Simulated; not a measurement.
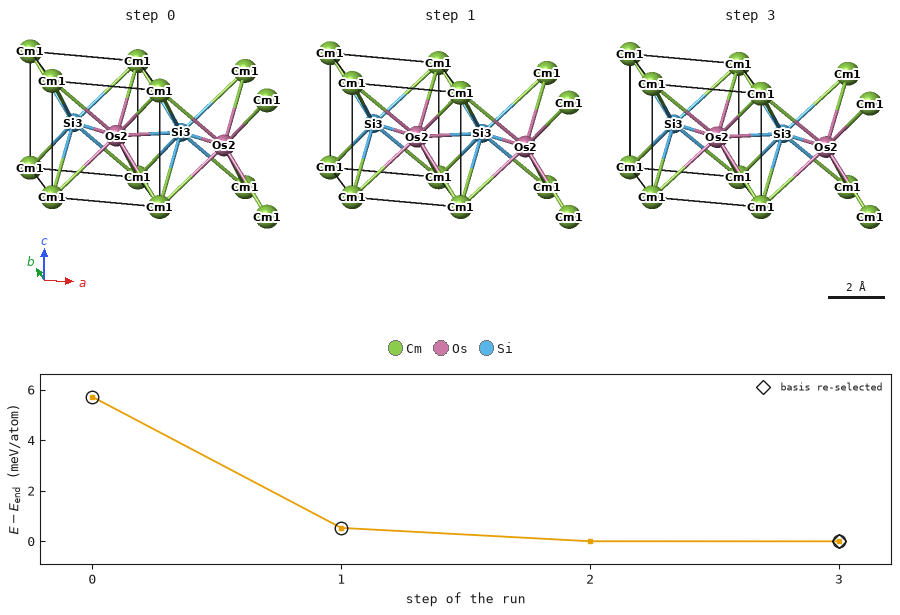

Frames of a relaxation of solid CmSiOs (built on the BaPtSb type) (coarse preliminary run), marked on the history of the run. The picture is a ball-and-stick view of the cell of the calculation, repeated 2 × 1 × 1 with one cell outlined, seen slightly off an axis.

Case: volume 20.793 Å^3/atom.

The calculation used DFT PBEsol, scalar-relativistic, plane waves, PAW. Set-up: plane-wave cutoff 420 eV; k-point mesh 6 × 6 × 4; occupations gaussian; smearing width 0.05 eV; collinear spin; cell relaxed at fixed volume; force threshold 0.04 eV/Å; at most 40 steps.

> Describe the path.

The energy falls by 5.7 meV per atom in 2 accepted moves (3 points after the start). All forces vanish by symmetry, so only the cell relaxes. The pressure goes from −5.16 to −6.72 GPa. The SCF was repeated once at an unchanged geometry on a basis and grid sized afresh for the cell, which shifted the energy by less than 0.05 meV per atom at most. The atoms keep their places relative to the cell (all moves are under 0.005 Å). The drawn cell changes at constant volume: a = b 4.078 → 4.132 Å (+1.3 %), c 4.330 → 4.218 Å (−2.6 %). Among the contacts that change: Os2–Si3 2.355 → 2.386 Å, Cm1–Os2 3.199 → 3.184 Å, Cm1–Si3 3.199 → 3.184 Å. The space group stays P-6m2 (No. 187). The run may lie on a higher electronic state than the lowest, so the end point isn't shown to be the ground-state structure. The run took roughly 40 core-seconds on a shared host. Energy changes below include the shifts from bases selected anew. From step 0 to 1: energy −5.2 meV per atom. From step 1 to 3: energy −0.5 meV per atom.

| step | E − E(0), meV/atom | pressure, GPa | note |
| --- | --- | --- | --- |
| 0 | 0.00 | -5.16 |  |
| 1 | -5.19 | -6.24 |  |
| 2 | -5.71 | -6.72 |  |
| 3 | -5.72 | -6.72 | same geometry, new basis |
